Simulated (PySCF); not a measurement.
**AlH5O: single-point calculation**

- system: AlH5O (Al(H2O)H3)
- method: CCSDT/STO-3G, RHF (PySCF 2.14.0)

The geometry comes from this level: GFN2-xTB.

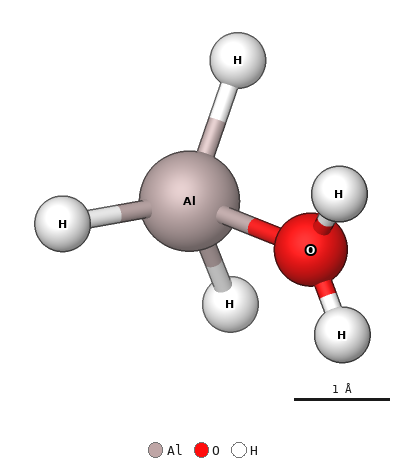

**Figure 1.** The structure as given in the input (ball-and-stick view, seen at a tilt). Sticks mark near contacts. Bond lengths as drawn: Al–H 1.57 Å, Al–O 1.89 Å and H–O 0.96 Å.

The input (job.py)
```python
from pyscf import gto, cc

system = gto.M(
    atom='''
Al       0.038170      -0.063310      -0.878000
O       -0.024940       0.038110       1.009060
H       -0.734700      -0.319470       1.555830
H        0.587960       0.568180       1.531290
H        1.607200      -0.040110      -0.978390
H       -0.735740       1.245780      -1.269530
H       -0.737950      -1.429180      -0.970260
''',
    charge=0,
    verbose=3,
    basis='sto-3g',
    max_memory=1860,
)

calc0 = system.RHF()
calc0.conv_tol = 1e-10
calc0.kernel()
if not calc0.converged:
    calc0 = calc0.newton().run(calc0.mo_coeff, calc0.mo_occ)

mycc = cc.CCSDT(calc0, frozen=6)
mycc.kernel()
energy = mycc.e_tot
print('Final energy', energy)
```

Machine: 1 thread of Arm Neoverse V2, 24 GiB of memory available, shared host.

Launched with:
```bash
OMP_NUM_THREADS=1 python job.py
```

Log
```
converged SCF energy = -315.738156633613
_make_eris_incore_RCCSDT

WARN: A large `blksize` is being used, which may cause large memory consumption
      for storing contraction intermediates. If memory is sufficient, consider using
      `pyscf.cc.rccsdt_highm.RCCSDT` instead.

RCCSDT converged
E(RCCSDT) = -315.8415221110515   E_corr = -0.1033654774383659
E_corr(same-spin) = -0.00509669991436969
E_corr(oppo-spin) = -0.0982687775239962
Final energy -315.84152211105146
```

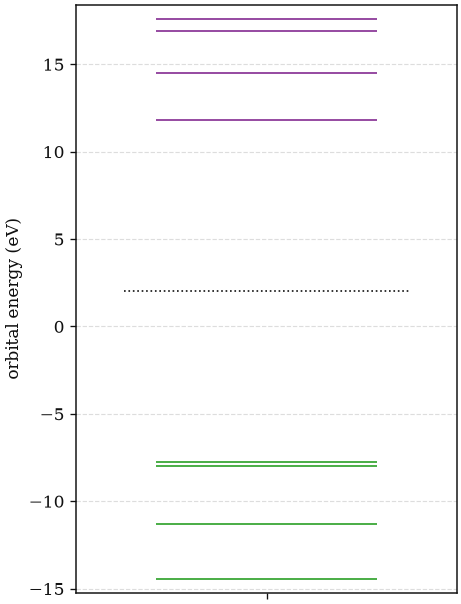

**Figure 2.** Orbital energies near the frontier (SCF reference); the dotted line parts filled from empty levels, and levels within 0.02 eV of each other stand side by side. Highest filled −7.76 eV, lowest empty 11.80 eV, 19.56 eV apart.

Summary

- outcome: converged
- total energy: −315.841522 hartree
- SCF energy: −315.738157 hartree
- correlation energy: −0.103365 hartree
- basis functions: 19
- T1 diagnostic: 0.006
- HOMO of the SCF reference: −7.76 eV
- LUMO of the SCF reference: 11.80 eV
- wall time: 0.92 s
- peak memory: 0.12 GiB
